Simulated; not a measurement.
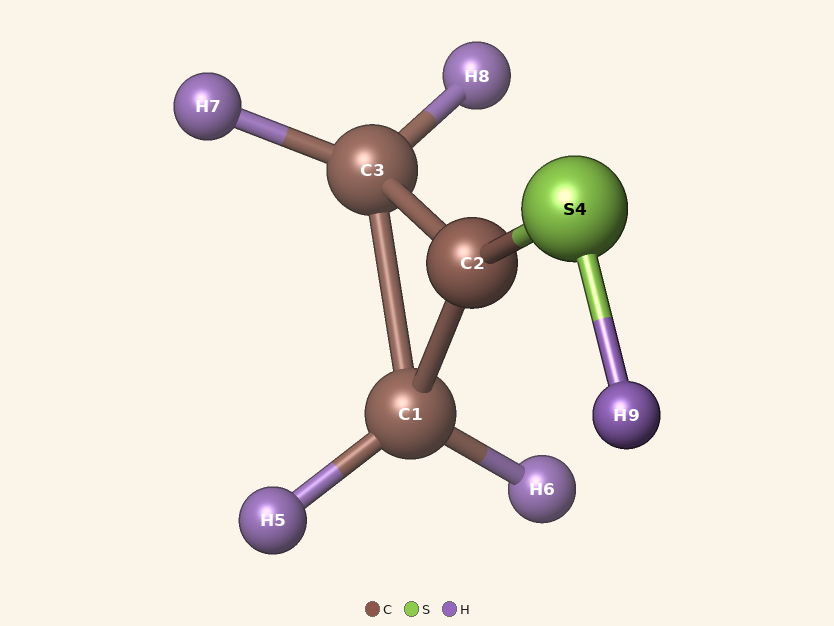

Atoms carry their numbers in the input. Charge +1, singlet. The geometry was computed by an optimisation with PBE0-D4/def2-TZVP. No frequency run is at hand to confirm it as a minimum.

What are the angles C2–C1–C3, C2–C1–H5, C3–C1–H5, C1–C2–C3, C1–C2–S4, C3–C2–S4, C1–C3–C2, C1–C3–H7, C2–C3–H7, C2–S4–H9?

```csv
angle,degrees
C2–C1–C3,58.3
C2–C1–H5,117.0
C3–C1–H5,119.3
C1–C2–C3,63.4
C1–C2–S4,151.9
C3–C2–S4,144.7
C1–C3–C2,58.3
C1–C3–H7,119.2
C2–C3–H7,117.1
C2–S4–H9,98.3
```

The PBE0-D4/def2-TZVP run behind this (9 atoms in its input) needed 25 s of wall time on 2 threads of Arm Neoverse V1. The host was shared, and the program was a development build.
